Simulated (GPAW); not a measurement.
# Run report: RbI, solvation calculation (part 1 of 2)

The run: solvation calculation of RbI, SMILES [Rb][I]. Method and program: PBEsol/real-space grid, RKS, scalar-relativistic datasets, Held-Walter continuum solvent water (GPAW 26.7.0).

Figures and captions count atoms from 1; the log counts them from 0 in places.

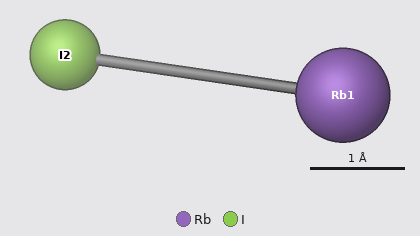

The structure (ball-and-stick view, seen at a tilt; atoms are numbered from 1 in the order of the input). Sticks mark near contacts. Bond lengths as drawn: I–Rb 3.18 Å.

Summary:

- outcome: converged
- energy relative to the program's reference atoms: −4.5079 eV
- HOMO: −5.79 eV
- LUMO: −1.14 eV
- dipole moment: 13.53 D
- hardware: 1 thread of AMD EPYC (Zen 3), 189 GiB of memory available, shared host
- wall time: 9.8 min
- peak memory: 1.2 GiB

Remarks:

Further notes kept with the run: datasets made with stock radii, not tested.

Input (run.py):
```python
import numpy as np
from ase.io import read
from ase.units import Debye, kcal, mol
from gpaw import GPAW, setup_paths
from gpaw.atom.configurations import parameters
from gpaw.atom.generator import Generator
from gpaw.solvation import SolvationGPAW, get_HW14_water_kwargs
from gpaw.utilities.adjust_cell import adjust_cell

# Structure
system = read('run.xyz')
adjust_cell(system, 6.5, h=0.2)

# PAW datasets for this functional
for symbol in ['I', 'Rb']:
    Generator(symbol, xcname='PBEsol', scalarrel=True, nofiles=True, txt=None).run(**parameters[symbol])
setup_paths.insert(0, '.')

# DFT calculator
calculator = GPAW(mode='fd', maxiter=100, h=0.2, xc='PBEsol', legacy_gpaw=True, txt='-')
system.calc = calculator
e_gas = system.get_potential_energy()
mu_gas = np.linalg.norm(system.get_dipole_moment()) / Debye

solvent = get_HW14_water_kwargs()
calculator = SolvationGPAW(mode='fd', h=0.2, xc='PBEsol', maxiter=100, txt='-', **solvent)
system.calc = calculator
e_sol = system.get_potential_energy()
mu_sol = np.linalg.norm(system.get_dipole_moment()) / Debye
dg = (e_sol - e_gas) / (kcal / mol)
print(f'Solvation free energy   {dg:.2f} kcal/mol')
print(f'Dipole {mu_gas:.3f} D in gas, {mu_sol:.3f} D in solution')
```

File run.xyz:
```
2

Rb     0.000000     0.000000     0.000000
I      0.000000     0.000000     3.176879
```

Launch command:
```bash
python3 run.py
```

The program's output:
```
___ ___ ___ _ _ _
 |   |   |_  | | | |
 | | | | | . | | | |
 |__ |  _|___|_____|  26.7.0
 |___|_|

units:  Angstrom and eV
cores:  1
OpenMP: False

Versions:
  Python: 3.12.14
  ASE:    3.29.0
  Numpy:  2.5.5
  Scipy:  1.18.1
  Libxc:  7.0.0

Input parameters:
  h: 0.2
  maxiter: 100
  mode: fd
  xc: PBEsol

System changes: positions, numbers, cell, pbc, initial_charges, initial_magmoms

Initialize ...

species:
  Rb:
    name:    Rubidium
    Z:       37.0
    valence: 9
    core:    28
    charge:  0.0  # [|e|]
    file:    Rb.PBEsol
    compensation charges:
      type: gauss
      rc: 0.38  # [Å]
      lmax: 2
    cutoffs:
      filter: 2.43  # [Å]
      core: 1.99  # [Å]
    projectors
    | kind |    occ | energy [eV] | rcut [Å] |
    |------|--------|-------------|----------|
    |   4s |  2.000 |     -31.891 |    1.376 |
    |   5s |  1.000 |      -2.222 |    1.376 |
    |   4p |  6.000 |     -15.981 |    1.270 |
    |    p |        |      11.231 |    1.270 |
    |    d |        |       0.000 |    1.217 |

    Using partial waves for Rb as LCAO basis

  I:
    name:    Iodine
    Z:       53.0
    valence: 7
    core:    46
    charge:  0.0  # [|e|]
    file:    I.PBEsol
    compensation charges:
      type: gauss
      rc: 0.37  # [Å]
      lmax: 2
    cutoffs:
      filter: 2.06  # [Å]
      core: 2.90  # [Å]
    projectors
    | kind |    occ | energy [eV] | rcut [Å] |
    |------|--------|-------------|----------|
    |   5s |  2.000 |     -17.423 |    1.164 |
    |   5p |  5.000 |      -7.100 |    1.164 |
    |    s |        |       9.788 |    1.164 |
    |    p |        |      20.112 |    1.164 |
    |    d |        |       0.000 |    1.164 |

    Using partial waves for I as LCAO basis

Reference energy: -274512.932003  # eV

Spin-paired calculation

Convergence criteria:
 Maximum [total energy] change in last 3 cyles: 0.0005 eV / valence electron
 Maximum integral of absolute [dens]ity change: 0.0001 electrons / valence electron
 Maximum integral of absolute [eigenst]ate change: 4e-08 eV^2 / valence electron
 Maximum number of scf [iter]ations: 100
 (Square brackets indicate name in SCF output, whereas a 'c' in
 the SCF output indicates the quantity has converged.)

Symmetries present (total): 8

  ( 1  0  0)  ( 1  0  0)  ( 0  1  0)  ( 0  1  0)  ( 0 -1  0)  ( 0 -1  0)
  ( 0  1  0)  ( 0 -1  0)  ( 1  0  0)  (-1  0  0)  ( 1  0  0)  (-1  0  0)
  ( 0  0  1)  ( 0  0  1)  ( 0  0  1)  ( 0  0  1)  ( 0  0  1)  ( 0  0  1)

  (-1  0  0)  (-1  0  0)
  ( 0  1  0)  ( 0 -1  0)
  ( 0  0  1)  ( 0  0  1)

1 k-point (Gamma)
1 k-point in the irreducible part of the Brillouin zone
       k-points in crystal coordinates                weights
   0:     0.00000000    0.00000000    0.00000000          1/1

Wave functions: Uniform real-space grid
  Kinetic energy operator: 6*3+1=19 point O(h^6) finite-difference Laplacian
  ScaLapack parameters: grid=1x1, blocksize=None
  Wavefunction extrapolation:
    Improved wavefunction reuse through dual PAW basis

Occupation numbers: # Zero width

Eigensolver
   Davidson(niter=2)

Densities:
  Coarse grid: 68*68*84 grid
  Fine grid: 136*136*168 grid
  Total Charge: 0.000000

Density mixing:
  Method: separate
  Backend: msr1
  Linear mixing parameter: 0.05
  old densities: 10
  Width of damping distribution: 1.1
  Damping of long wavelength oscillations: 1  # (no daming)

Hamiltonian:
  XC and Coulomb potentials evaluated on a 136*136*168 grid
  Using the PBEsol Exchange-Correlation functional
  Interpolation: tri-quintic (5. degree polynomial)
  Poisson solver: FastPoissonSolver using
    Stencil: 6*3+1=19 point O(h^6) finite-difference Laplacian
    FFT axes: []
    FST axes: [np.int64(0), np.int64(1), np.int64(2)]

XC parameters: PBEsol with 2 nearest neighbor stencil

Memory estimate:
  Process memory now: 434.08 MiB
  Calculator: 258.56 MiB
    Density: 141.95 MiB
      Arrays: 75.35 MiB
      Localized functions: 9.75 MiB
      Mixer: 56.85 MiB
    Hamiltonian: 50.02 MiB
      Arrays: 49.28 MiB
      XC: 0.00 MiB
      Poisson: 0.00 MiB
      vbar: 0.74 MiB
    Wavefunctions: 66.59 MiB
      Arrays psit_nG: 25.58 MiB
      Eigensolver: 39.80 MiB
      Projections: 0.00 MiB
      Projectors: 1.20 MiB

Total number of cores used: 1

Number of atoms: 2
Number of atomic orbitals: 9
Number of bands in calculation: 9
Number of valence electrons: 16
Bands to converge: occupied

... initialized

Initializing position-dependent things.

Density initialized from atomic densities
Creating initial wave functions:
  9 bands from LCAO basis set

         .--------------------------------.
        /|                                |
       / |                                |
      /  |                                |
     /   |                                |
    /    |                                |
   /     |                                |
  /      |                                |
 *       |                                |
 |       |                                |
 |       |                                |
 |       |                                |
 |       |                                |
 |       |           I                    |
 |       |                                |
 |       |                                |
 |       |           Rb                   |
 |       |                                |
 |       |                                |
 |       |                                |
 |       |                                |
 |       .--------------------------------.
 |      /                                /
 |     /                                /
 |    /                                /
 |   /                                /
 |  /                                /
 | /                                /
 |/                                /
 *--------------------------------*

Atomic positions and initial magnetic moments

Positions:
   0 Rb     6.800000    6.800000    6.811561    ( 0.0000,  0.0000,  0.0000)
   1 I      6.800000    6.800000    9.988440    ( 0.0000,  0.0000,  0.0000)

Unit cell:
           periodic     x           y           z      points  spacing
  1. axis:    no    13.600000    0.000000    0.000000    68     0.2000
  2. axis:    no     0.000000   13.600000    0.000000    68     0.2000
  3. axis:    no     0.000000    0.000000   16.800000    84     0.2000

  Lengths:  13.600000  13.600000  16.800000
  Angles:   90.000000  90.000000  90.000000

Effective grid spacing dv^(1/3) = 0.2000

iter:   1 00:00:14    -4.761020
iter:   2 00:00:18    -4.630323   -0.43  -1.04
iter:   3 00:00:23    -3.988503   +0.16  -1.07
iter:   4 00:00:28    -3.977104   -0.21  -1.38
iter:   5 00:00:33    -3.976739   -1.03  -1.66
iter:   6 00:00:38    -3.977932c  -1.47  -2.33
iter:   7 00:00:43    -3.978241c  -1.91  -2.60
iter:   8 00:00:48    -3.978451c  -2.49  -2.96
iter:   9 00:00:54    -3.978517c  -2.75  -3.14
iter:  10 00:00:59    -3.978593c  -2.88  -3.65
iter:  11 00:01:04    -3.978608c  -3.58  -3.72
iter:  12 00:01:10    -3.978618c  -3.85  -4.07c
iter:  13 00:01:15    -3.978623c  -4.19  -4.04c
iter:  14 00:01:20    -3.978626c  -4.39  -4.11c
iter:  15 00:01:25    -3.978628c  -4.57  -4.04c
iter:  16 00:01:31    -3.978628c  -5.06  -4.08c
iter:  17 00:01:37    -3.978628c  -5.36  -4.49c
iter:  18 00:01:43    -3.978628c  -5.71  -4.77c
iter:  19 00:01:47    -3.978628c  -6.22  -4.85c
iter:  20 00:01:53    -3.978628c  -6.51  -4.87c
iter:  21 00:01:58    -3.978628c  -6.78  -5.12c
iter:  22 00:02:03    -3.978628c  -7.21  -5.14c
iter:  23 00:02:08    -3.978628c  -7.55c -5.43c

Converged after 23 iterations.

Dipole moment: (-0.000000, -0.000000, -2.294679) |e|*Ang

Energy contributions relative to reference atoms: (reference = -274512.932003)

Kinetic:         +5.755089
Potential:       -4.851126
External:        +0.000000
XC:              -4.884129
Entropy (-ST):   +0.000000
Local:           +0.001538
SIC:             +0.000000
--------------------------
Free energy:     -3.978628
Extrapolated:    -3.978628

 Band  Eigenvalues  Occupancy
    0    -32.18002    2.00000
    1    -16.32585    2.00000
    2    -16.32585    2.00000
    3    -16.31581    2.00000
    4    -14.36457    2.00000
    5     -4.80430    2.00000
    6     -4.52942    2.00000
    7     -4.52942    2.00000
    8     -1.71349    0.00000

Fermi level: -3.12146

Gap: 2.816 eV
Transition (v -> c):
  (s=0, k=0, n=7, [0.00, 0.00, 0.00]) -> (s=0, k=0, n=8, [0.00, 0.00, 0.00])
No difference between direct/indirect transitions

  ___ ___ ___ _ _ _
 |   |   |_  | | | |
 | | | | | . | | | |
 |__ |  _|___|_____|  26.7.0
 |___|_|

units:  Angstrom and eV
cores:  1
OpenMP: False

Versions:
  Python: 3.12.14
  ASE:    3.29.0
  Numpy:  2.5.5
  Scipy:  1.18.1
  Libxc:  7.0.0

Input parameters:
  h: 0.2
  maxiter: 100
  mode: fd
  xc: PBEsol

Implicit solvation parameters:
Cavity:  EffectivePotentialCavity
  Surface Calculator: GradientSurface with 3 nn
  Volume Calculator: None
  EffectivePotentialCavity
    Potential: Power12Potential
      u0: 0.18eV
      pbc_cutoff: 1e-06
      tiny: 1e-10
    temperature: 298.15K
Dielectric:
  Type: LinearDielectric
  Solvent dielectric constant: 78.36
Interaction: SurfaceInteraction
  subscript: surf
  Surface_tension: 0.0011484376791625194 eV/(Angstrom^2)

Timing:                              incl.     excl.
```
